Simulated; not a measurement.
# CH$_{5}$BO$_{2}$Si (SMILES OC[SiH]1BO1): what the fields show

```xyz
10

O    -1.5493    0.9199   -0.7657
C    -1.1722   -0.4208   -0.4877
Si    0.7367   -0.5120   -0.3913
B     1.6442   -0.1265    1.2857
O     1.0615    0.9356    0.7239
H    -1.1042    1.4801   -0.0984
H    -1.6194   -0.8147    0.4588
H    -1.5585   -1.0586   -1.3106
H     1.3640   -0.1790   -1.7181
H     2.2804   -0.2752    2.3063
```

Level of theory: RKS PBE-D4/def2-SVP.

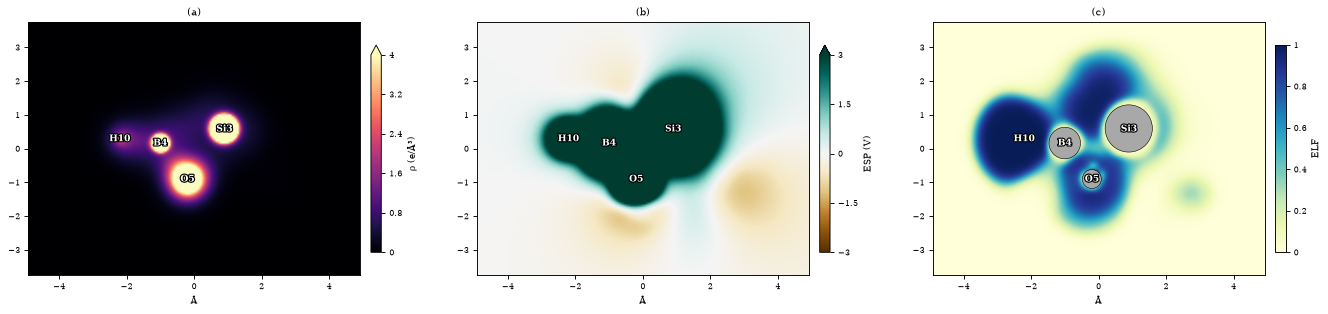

Figure 1. (a) electron density; (b) electrostatic potential; (c) ELF on the plane of atoms B4, Si3 and O5. Grey discs cover the atomic cores in the ELF map.

Question: What does the map show?

Answer: Atoms in the plane: Si, B, O and H. B–O (1.34 Å): ρ is about 2.3 e/Å³ halfway; the ELF peaks at about 0.90 between the atoms; a shared but strongly polarised pair. Si–O (1.86 Å): the density is about 0.72 e/Å³ at the midpoint; the ELF peaks at about 0.85 between the atoms (a shared but strongly polarised pair). Si–B (1.95 Å): the density is about 0.69 e/Å³ at the midpoint; the ELF peaks at about 0.75 between the atoms. The ELF also peaks beside O5, away from the bonds: lone-pair regions. In this plane, outside the dense part of the molecule, the potential is most negative (−1.1 V) near O1, which lies off the plane.

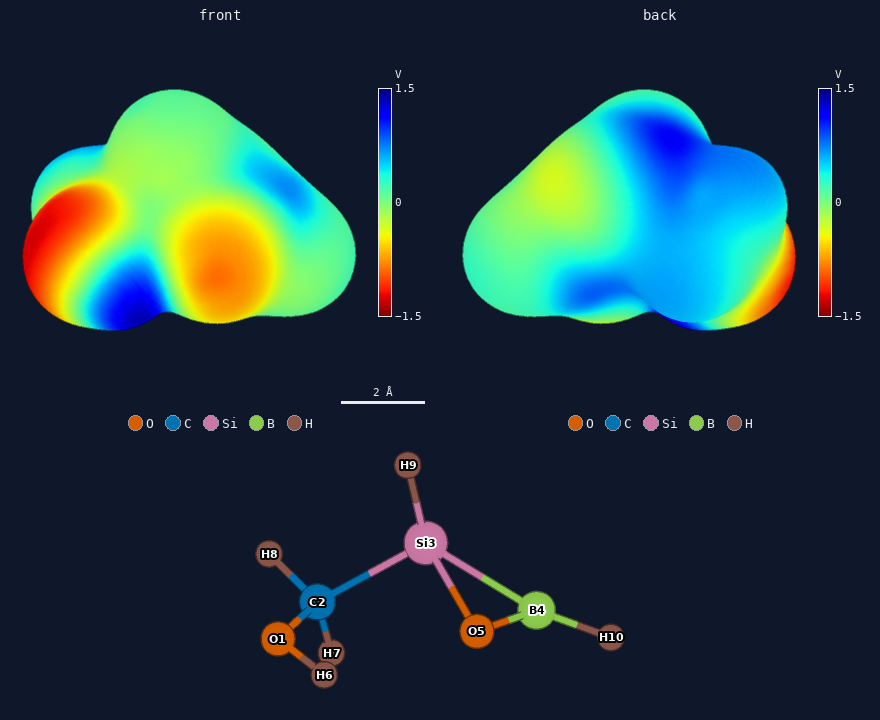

Figure 2. The molecular electrostatic potential painted on the density surface at 0.001 e/bohr³, seen from the front and from behind; the colour scale runs from red (negative) to blue (positive). The bare structure is drawn below in the same view.

Question: Describe the electrostatic potential map.

Answer: The most negative region (about −1.3 V) lies over O1, the most positive (about +1.3 V) over H6. O1 is a likely acceptor of a hydrogen bond.

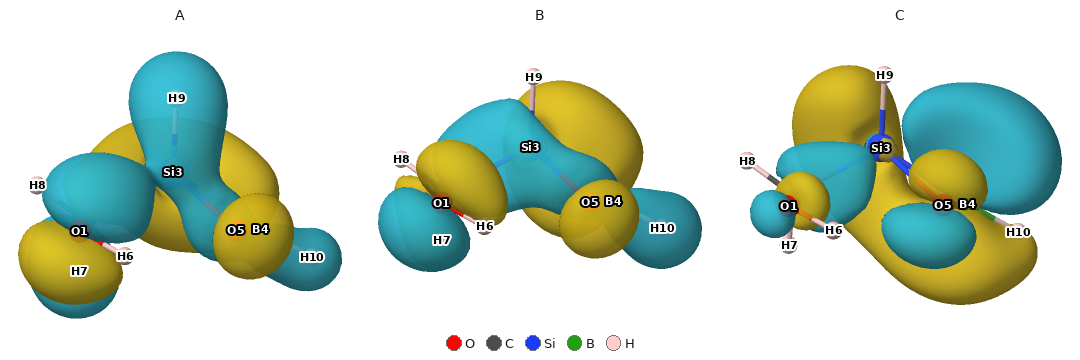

Figure 3. Three frontier orbitals at ±0.08 Å⁻³ᐟ² (yellow and cyan are the two phases), in no order.

Question: Order the three orbitals by energy and name them.

Answer: A is the HOMO−1 (−6.32 eV). It lies mainly on O1 (about 30 %), Si3 (about 25 %), O5 (about 10 %), C2 (about 10 %), B4 (about 5 %) and H9 (about 5 %). B is the HOMO (−5.67 eV). Its weight (Hirshfeld) is mainly on O1 (about 30 %), Si3 (about 25 %), B4 (about 15 %), O5 (about 10 %) and C2 (about 10 %). C is the LUMO (−1.95 eV). Its weight (Hirshfeld) is mainly on B4 (about 40 %), Si3 (about 25 %) and O5 (about 20 %).

Question: What is the HOMO–LUMO gap?

Answer: 3.72 eV between the orbital energies.

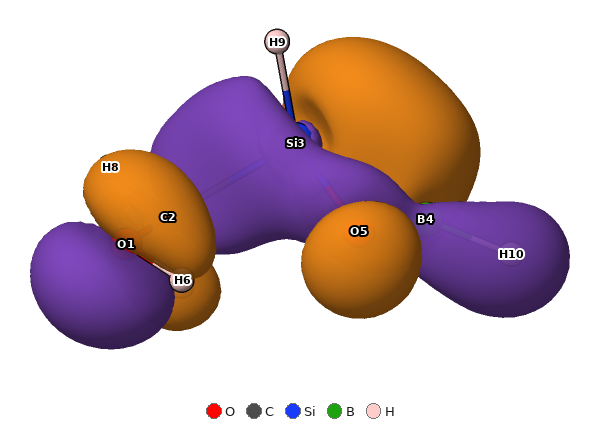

Figure 4. The HOMO at ±0.08 Å⁻³ᐟ² (orange and purple are the two phases), seen across its widest extent.

Question: Describe this orbital and give its energy.

Answer: Its weight (Hirshfeld) is mainly on O1 (about 30 %), Si3 (about 25 %), B4 (about 15 %), O5 (about 10 %) and C2 (about 10 %). Its energy is −5.67 eV.

Timing: the PBE-D4/def2-SVP relaxation behind this (10 atoms in its input) took 9.2 s on 2 threads of AMD EPYC 9B45 (Zen 5), with a peak memory of 0.17 GiB. The command was `dft run input.yaml --threads 2 --pin off --max-ram 3072MiB --backend cpu --events-out ev --progress --plain --runs-dir out`. The host was shared, and the program was a development build.
